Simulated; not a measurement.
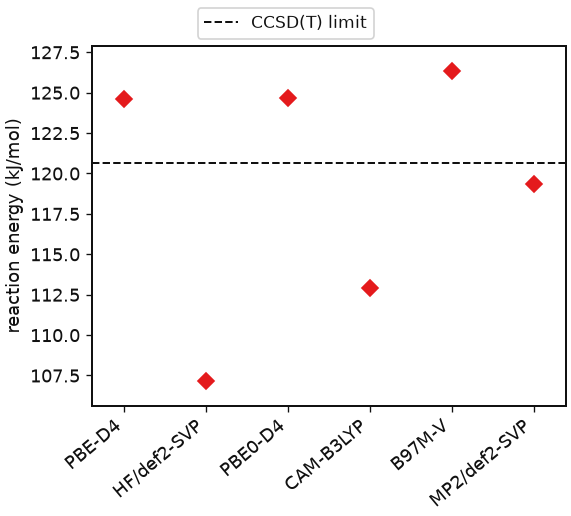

Electronic reaction energy of SiH₂Se₂F₂ (F[Si](F)([SeH])[SeH]) + CH₄ (C) → CH₄Se (C[SeH]) + SiH₂SeF₂ (F[SiH](F)[SeH]) (SMILES in brackets) at several levels (functionals in def2-TZVPP unless a basis is named), isolated molecules at PBE0-D4 triple-zeta geometries, minima by their frequencies, no zero-point or thermal terms. The line is frozen-core CCSD(T) at the basis limit (MP2 extrapolated from triple and quadruple zeta, plus CCSD(T) less MP2 in a smaller set). No dispersion term is added to CAM-B3LYP. The distance of HF/def2-SVP and MP2/def2-SVP to the limit includes basis error. The limit lies 6.2 kJ/mol from CCSD(T)/def2-TZVPP, so the line itself is uncertain by a part of that.

> What range do the values span, the line included?

From 107.2 kJ/mol (HF/def2-SVP) to 126.3 kJ/mol (B97M-V).

> Give the values.

```
        level  kJ/mol  less CCSD(T) limit
       PBE-D4   124.6                 3.9
  HF/def2-SVP   107.2               −13.5
      PBE0-D4   124.7                 4.0
    CAM-B3LYP   112.9                −7.8
       B97M-V   126.3                 5.7
 MP2/def2-SVP   119.3                −1.3
CCSD(T) limit   120.7                 0.0
```

Known limits of this run: no scalar relativity up to krypton; outer-core shells are correlated without core-valence functions, which makes the correlated values less sure.
